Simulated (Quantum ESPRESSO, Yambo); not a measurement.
# A GW chain in Yambo: PtSeS (1T monolayer (Janus)), part 3 of 3

Aim: the G0W0 gap of PtSeS (1T monolayer (Janus)) on PBE, step by step.

Quantum ESPRESSO 7.5 and Yambo 5.3.0; PBE and many-body steps on it, plane waves. Known limits of the many-body steps: not at the basis limit; no spin polarisation; d states lean on the start; no spin-orbit coupling.

So far. Step 3 (Bands along the symmetry lines): The gap is 1.502 eV, −0.003 eV from the run before at this level. Step 4 (Empty states on the mesh, 6×6×1 mesh, 73 bands): On this mesh the gap is 1.684 eV. The earlier step found 1.505 eV, so this mesh misses an edge.

**6. Screening and self-energy, 6×6×1 mesh, 73 bands, screening to 74.8 eV**

Now the one-shot GW correction: screening in the RPA, then the self-energy of the levels asked for.

This step: G0W0 on PBE, plane waves, norm-conserving pseudopotentials.

The input, gw1.in:

```
HF_and_locXC
gw0
dyson
ppa
em1d
rim_cut
rim_w
RandQpts= 3000000
RandGvec= 100 RL
CUTGeo= "slab z"
RandGvecW= 9 RL
EXXRLvcs= 104 Ry
VXCRLvcs= 416 Ry
Chimod= "HARTREE"
% BndsRnXp
 1 | 73 |
%
NGsBlkXp= 5.5 Ry
% LongDrXp
 1 | 1 | 0 |
%
% GbndRnge
 1 | 73 |
%
DysSolver= "n"
ExtendOut
PPAPntXp= 27.21138 eV
% QPkrange
 1 | 7 | 15 | 29 |
%
```

Command:

```
> OMP_NUM_THREADS=1 mpirun -n 4 yambo -F gw1.in -J gw1 -C gw1 > gw1.log
```

What it wrote:

```text
 Yambo, version 5.3.0

 [02] CORE Variables Setup
 =========================

  [... cell, symmetries and grids as in the set-up ...]

  [02.05] Energies & Occupations
  ==============================

  [X] === General ===
  [X] Electronic Temperature                        :  0.000000  0.000000 [eV K]
  [X] Bosonic    Temperature                        :  0.000000  0.000000 [eV K]
  [X] Finite Temperature mode                       : no
  [X] El. density                                   :  0.27584E+24 [cm-3]
  [X] Fermi Level                                   : -0.075448 [eV]

  [X] === Gaps and Widths ===
  [X] Conduction Band Min                           :  1.684395 [eV]
  [X] Valence Band Max                              :  0.000000 [eV]
  [X] Filled Bands                                  :  24
  [X] Empty Bands                                   :   25   73
  [X] Direct Gap                                    :  1.804681 [eV]
  [X] Direct Gap localized at k                     :  2
  [X] Indirect Gap                                  :  1.684395 [eV]
  [X] Indirect Gap between kpts                     :   5   7
  [X] Last valence band width                       :  1.320086 [eV]
  [X] 1st conduction band width                     :  1.355460 [eV]

 [03] Transferred momenta grid and indexing
 ==========================================

 IBZ Q-points                                      :   7
 BZ  Q-points                                      :   36

 K/Q-points units:
 rlu = crystal or reduced units; cc = cartesian coordinates; iku = interal k-units

 Q [1]          [rlu]:  0.000000  0.000000  0.000000
 Q [2]          [rlu]:  0.30615E-17  0.16667       0.0000
 Q [3]          [rlu]:  0.61230E-17  0.33333       0.0000
 Q [4]          [rlu]: -0.91846E-17 -0.50000       0.0000
 Q [5]          [rlu]:  0.166667  0.166667  0.000000
 Q [6]          [rlu]:  0.166667  0.333333  0.000000
 Q [7]          [rlu]:  0.333333  0.333333  0.000000

 [04] Coloumb potential Random Integration (RIM)
 ===============================================

 Performing RIM of v_slab

  [04.01] RIM initialization
  ==========================

  * Diagonal components only detected *

  8 x (sBL volume)        :  0.046940 [a.u.]
  sBZ random points       :  3000000
  Points outside the sBZ  :  24001124
  RL volume               :  0.211232 [a.u.]
  Integrated volume       :  0.211222 [a.u.]

  [04.02] RIM integrals
  =====================

  Gamma point sphere radius             :  0.041051 [a.u.]
  Points outside the sphere             :  2398760
  [Int_sBZ(q=0) 1/q^2]*(Vol_sBZ)^(-1/3) =:  7.523175
                                 should be <:  7.795600

  Summary of Coulomb integrals for non-metallic bands |Q|[au] RIM/Bare

  Q [1] 0.100000E-4 0.965054 * Q [2] 0.174831 1.013146
  Q [5] 0.302816 1.028739 * Q [3] 0.349662 1.025894
  Q [6] 0.462559 1.018154 * Q [4] 0.524493 1.015091
  Q [7] 0.605632 1.011305
  Non-periodic chartesian directions : none
  Optical renormalization            :  28.34589 [au]
  Polarizability dimension           : length

 [05] Coloumb potential CutOffslab
 =================================

 Cut directionsZ
 Slab Cutoff:Z
 Symmetry test passed : yes

 [06] Dipoles
 ============

  [06.01] Setup: observables and procedures
  =========================================

  [WARNING] [x,Vnl] slows the Dipoles computation. To neglect it rename the ns.kb_pp file

 [07] Dynamic Dielectric Matrix (PPA)
 ====================================

 [WR./gw1//ndb.pp]---------------------------------------------------------------
  Brillouin Zone Q/K grids (IBZ/BZ)                :    7   36    7   36
  RL vectors                                       :  24571 [WF]
  Coulomb cutoff potential                         : slab z
  Electronic Temperature                           :  0.000000 [K]
  Bosonic    Temperature                           :  0.000000 [K]
  PPA    diel. fun.  energies                      : Perdew, Burke & Ernzerhof(X)+Perdew, Burke & Ernzerhof(C)
  wavefunctions                                    : Perdew, Burke & Ernzerhof(X)+Perdew, Burke & Ernzerhof(C)
  Global Gauge                                     : length
  X matrix size                                    :  305
  X band range                                     :    1   73
  X e/h energy range                               : -1.000000 -1.000000 [eV]
  X Time ordering                                  : R
  X Hxc Kernel                                     : HARTREE
  X Drude frequency                                :  0.000000  0.000000
  X poles                                          :  100.0000 [o/o]
  RL vectors in the sum                            :  24571
  [r,Vnl] included                                 : yes
  Field direction                                  :  0.707107E-5  0.707107E-5   0.00000
  BZ energy Double Grid                            : no
  BZ energy DbGd points                            : 0
  BZ Q point size factor                           : -1.000000
  X Optical Averaged directions                    : none

 [08] Local Exchange-Correlation + Non-Local Fock
 ================================================

 [VXC] Plane waves :  168305
 [EXS] Plane waves :  21009

 QP @ state[ 1 ] K range:   1   7
 QP @ state[ 1 ] b range:  15  29

 [xc] Functional : Perdew, Burke & Ernzerhof(X)+Perdew, Burke & Ernzerhof(C)
 [xc] LIBXC used to calculate xc functional
  PP Number of Atomic Species                      :  3
  NLCC RL compoments                               :  168305
  PP Number of Atomic Species                      :  3
  NLCC RL compoments                               :  168305

 [xc] E_xc :  -39.10072 [Ha]
      E_xc :  -78.20144 [Ry]

  Local XC kind (lXC) : Perdew, Burke & Ernzerhof(X)+Perdew, Burke & Ernzerhof(C)
  Non-Local XC kind (nlXC) : Hartree-Fock

  Corrections @ K [1] :  [eV]
 <15|nlXC|15> = -21.95195  0.74064E-17 <15|lXC|15> = -14.68001  0.94408E-16
 <16|nlXC|16> = -22.00840 -0.23347E-17 <16|lXC|16> = -17.62597  0.94408E-16
 <17|nlXC|17> = -22.00838  0.99343E-17 <17|lXC|17> = -17.62596 -0.37763E-15
 <18|nlXC|18> = -20.19348 -0.34238E-17 <18|lXC|18> = -14.99741 -0.11801E-16
 <19|nlXC|19> = -24.85606 -0.21966E-16 <19|lXC|19> = -20.06862 -0.37763E-15
 <20|nlXC|20> = -24.85599 -0.41260E-17 <20|lXC|20> = -20.06856  0.37763E-15
 <21|nlXC|21> = -20.49026 -0.12143E-16 <21|lXC|21> = -17.00008  0.000000
 <22|nlXC|22> = -15.89264 -0.11090E-16 <22|lXC|22> = -13.34865  0.18882E-15
 <23|nlXC|23> = -16.23464  0.43111E-17 <23|lXC|23> = -14.42643 -0.18882E-15
 <24|nlXC|24> = -16.23463 -0.62665E-17 <24|lXC|24> = -14.42642  0.000000
[...]
Corrections @ K [2] :  [eV]
[...]
Corrections @ K [3] :  [eV]
[...]
Corrections @ K [4] :  [eV]
[...]
Corrections @ K [5] :  [eV]
[...]
Corrections @ K [6] :  [eV]
[...]
Corrections @ K [7] :  [eV]
[...]
<25|nlXC|25> = -12.76672  0.24200E-18 <25|lXC|25> = -16.25905  0.59005E-16
 <26|nlXC|26> = -12.94527  0.15320E-17 <26|lXC|26> = -16.66238  0.18882E-15
 <27|nlXC|27> = -7.249067 -0.10668E-18 <27|lXC|27> = -12.37827 -0.14161E-15
 <28|nlXC|28> = -3.545213  0.53112E-18 <28|lXC|28> = -7.523016 -0.47204E-16
 <29|nlXC|29> = -3.926966  0.45479E-18 <29|lXC|29> = -8.118827  0.23602E-16

  [08.01] Hartree-Fock occupations report
  =======================================

  [Hartree-Fock] === General ===
  [Hartree-Fock] Electronic Temperature             :  0.000000  0.000000 [eV K]
  [Hartree-Fock] Bosonic    Temperature             :  0.000000  0.000000 [eV K]
  [Hartree-Fock] Finite Temperature mode            : no
  [Hartree-Fock] El. density                        :  0.27584E+24 [cm-3]
  [Hartree-Fock] Fermi Level                        : -0.075448 [eV]

  [Hartree-Fock] === Gaps and Widths ===
  [Hartree-Fock] Conduction Band Min                :  4.966916 [eV]
  [Hartree-Fock] Valence Band Max                   : -1.966245 [eV]
  [Hartree-Fock] Filled Bands                       :  24
  [Hartree-Fock] Empty Bands                        :   25   73
  [Hartree-Fock] Direct Gap                         :  7.548895 [eV]
  [Hartree-Fock] Direct Gap localized at k          :  2
  [Hartree-Fock] Indirect Gap                       :  6.933161 [eV]
  [Hartree-Fock] Indirect Gap between kpts          :  1  2
  [Hartree-Fock] Last valence band width            :  2.449410 [eV]
  [Hartree-Fock] 1st conduction band width          :  1.806753 [eV]

 [09] Dyson equation: Newton solver
 ==================================

  [09.01] RIM-W interpolation
  ===========================

  [WARNING] RIM-W works only for 2D semiconductors with slab cutoff
  Found compatible q grid: 2D
  q_min[ 1 ]:  0.16667      0.42445E-12   0.0000     [rlu]
   0.166667  0.083333  0.000000 [iku]
  q_min[ 2 ]:  0.30615E-17  0.16667       0.0000     [rlu]
  -0.15775E-10  0.16667       0.0000     [iku]
  G-vectors :   9
  G-vectors loaded:   63
  Number of interpolated frequencies:  2

  Evaluating coefficients q = 0
  Evaluating coefficients q = 0

  [09.02] RIM-W integrals
  =======================

  8 x (sBL volume)        :  0.046940 [a.u.]
  sBZ random points       :  3000000
  Points outside the sBZ  :  24001124
  RL volume               :  0.211232 [a.u.]
  Integrated volume       :  0.211222 [a.u.]

  [09.03] RIM integrals
  =====================

  Comparison between head Wc = W - v averages: < Wc > [au] RIM-W/RIM

   < -Wc [Q = 1] > 0.372258E-1 0.514418E-4 * < -Wc [Q = 2] > 0.005617 0.005434
   < -Wc [Q = 3] > 0.101392E-2 0.993330E-3 * < -Wc [Q = 4] > 0.338210E-3 0.334559E-3
   < -Wc [Q = 5] > 0.001487 0.001452 * < -Wc [Q = 6] > 0.477737E-3 0.471890E-3
   < -Wc [Q = 7] > 0.218714E-3 0.216262E-3

  Comparison between head Wc = W - v averages: < Wc > [au] RIM-W/RIM

   < -Wc [G = 1,G`=0] > 0.372258E-1 0.514418E-4 * < -Wc [G = 2,G`=0] >-0.002174 0.000000
   < -Wc [G = 3,G`=0] >-0.002174 0.000000 * < -Wc [G = 4,G`=0] > 0.267142E-4  0.00000
   < -Wc [G = 5,G`=0] > 0.266732E-4  0.00000 * < -Wc [G = 6,G`=0] > 0.128758E-3  0.00000
   < -Wc [G = 7,G`=0] > 0.128794E-3  0.00000 * < -Wc [G = 8,G`=0] >-0.284345E-4  0.00000
   < -Wc [G = 9,G`=0] >-0.284347E-4  0.00000

 [10] G0W0 (W PPA)
 =================

 [  GW  ] Bands range     :    1   73
 [GW/PPA] G damping       :  0.100000 [eV]

 QP @ state[ 1 ] K range:   1   7
 QP @ state[ 1 ] b range:  15  29

  Sc/G bands                                       :    1   73
  Sc/G damping                                     :  0.100000 ev
  Sc bands terminator                              : no
  Sx RL components                                 :  21009

  QP @ state[ 1 ] K range                          :   1   7
  QP @ state[ 1 ] b range                          :  15  29
  GF energies kind                                 : Perdew, Burke & Ernzerhof(X)+Perdew, Burke & Ernzerhof(C)
  GF WF`s kind                                     : Perdew, Burke & Ernzerhof(X)+Perdew, Burke & Ernzerhof(C)
  Xs energies kind                                 : Perdew, Burke & Ernzerhof(X)+Perdew, Burke & Ernzerhof(C)
  Xs WF`s kind                                     : Perdew, Burke & Ernzerhof(X)+Perdew, Burke & Ernzerhof(C)

 [14] Game Over & Game summary
```

Numbers from this step:

```yaml
g0w0_gap_on_the_mesh: 2.873 eV
starting_gap_on_the_mesh: 1.684 eV
k_of_the_valence_top: 0, 0.1667, 0
k_of_the_conduction_bottom: 0.3333, 0.3333, 0
least_direct_g0w0_gap_on_the_computed_points: 2.968 eV
z_at_the_valence_top: 0.7375
z_at_the_conduction_bottom: 0.7421
```

The gap on the mesh goes from 1.68 eV to 2.87 eV, a correction of +1.19 eV. The start differs from the 1.50 eV found before because the two sample other k points.

Limits: finite bands, cutoff and mesh; no spin polarisation; d states lean on the start; no spin-orbit coupling. v1 is the top filled band, c1 the lowest empty one. The levels before and after the correction (eV, zero at the valence-band top of each column):

```csv
,conduction bottom,valence top
Kohn-Sham,1.68,0.00
G0W0,2.87,0.00
```

```csv
,level,energy (eV)
Kohn-Sham,(0 0.167 0) v3,-0.387
Kohn-Sham,(0 0.167 0) v2,-0.169
Kohn-Sham,(0 0.167 0) v1,-0.005
Kohn-Sham,(0 0.167 0) c1,1.800
Kohn-Sham,(0 0.167 0) c2,2.716
Kohn-Sham,(0 0.167 0) c3,5.296
Kohn-Sham,(0.333 0.333 0) v3,-2.103
Kohn-Sham,(0.333 0.333 0) v2,-0.996
Kohn-Sham,(0.333 0.333 0) v1,-0.735
Kohn-Sham,(0.333 0.333 0) c1,1.684
Kohn-Sham,(0.333 0.333 0) c2,2.156
Kohn-Sham,(0.333 0.333 0) c3,6.373
G0W0,(0 0.167 0) v3,-0.473
G0W0,(0 0.167 0) v2,-0.134
G0W0,(0 0.167 0) v1,0.000
G0W0,(0 0.167 0) c1,2.968
G0W0,(0 0.167 0) c2,4.029
G0W0,(0 0.167 0) c3,5.340
G0W0,(0.333 0.333 0) v3,-2.223
G0W0,(0.333 0.333 0) v2,-0.846
G0W0,(0.333 0.333 0) v1,-0.603
G0W0,(0.333 0.333 0) c1,2.873
G0W0,(0.333 0.333 0) c2,3.403
G0W0,(0.333 0.333 0) c3,7.791
```

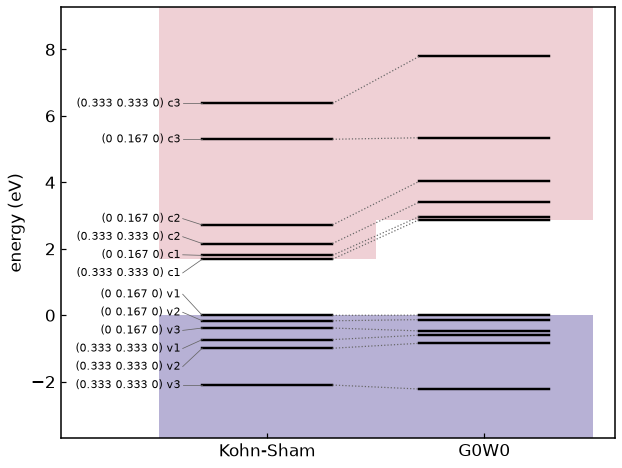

Levels before and after the correction. Shaded: valence and conduction bands.

**7. Where the time went**

Times are wall times on the hardware named with each run, good to a factor of about two.

```csv
step,time,memory (GiB)
ground state,45 s,0.85
bands along the symmetry lines,26 s,0.65
empty states on the mesh,29 s,0.97
```

**8. Summary of results**

| Quantity | Value |
| --- | --- |
| PBE gap | 1.50 eV, indirect |
| G0W0 gap on the mesh | 2.87 eV |
| G0W0 gap over the zone (rigid shift) | 2.69 eV |
| GW settings | 6×6×1 mesh, 73 bands, screening to 74.8 eV, Godby-Needs plasmon pole |
| known limits | not at the basis limit; no spin polarisation; d states lean on the start; no spin-orbit coupling |

**Reading.** G0W0 moves the gap on the mesh from 1.68 eV to 2.87 eV (+1.19 eV), with Z of 0.74 and 0.74 at the edges. The mesh misses the band edges by 0.18 eV in all; a rigid shift gives 2.69 eV for the zone. The dearest step here is «screening and self-energy». Bands and cutoff are finite, so the gap is not at the basis limit. The miss can reach some tenths of an eV and take either sign; the mesh is an error of its own. A denser mesh or path gives a starting gap of 1.50 eV: the GW mesh misses a band edge, so its gaps are not the fundamental one. The runs have no spin polarisation. For a closed low-spin shell that is the natural state; where a d or f shell is open it is a constraint, and the gap is then not the crystal's own. With d states at the gap, one-shot GW leans hard on its start. The many-body steps are scalar-relativistic: spin-orbit coupling is not in them.

[Paths, hosts, dates, memory and timing lines, banners, echoed tables and standing remarks are left out of the program output.]

[Logs are printed without paths, hosts, clocks, repeated set-up lines and the standing remarks that a program may print on its own settings, such as how far it seeks lower states.]

[Runs of the session that timed out or met a known fault of the program may be left out.]

[Hosts, paths, dates, database ids (printed as entryN), source tags and the programs' standing remarks are cut or masked in the printed files.]
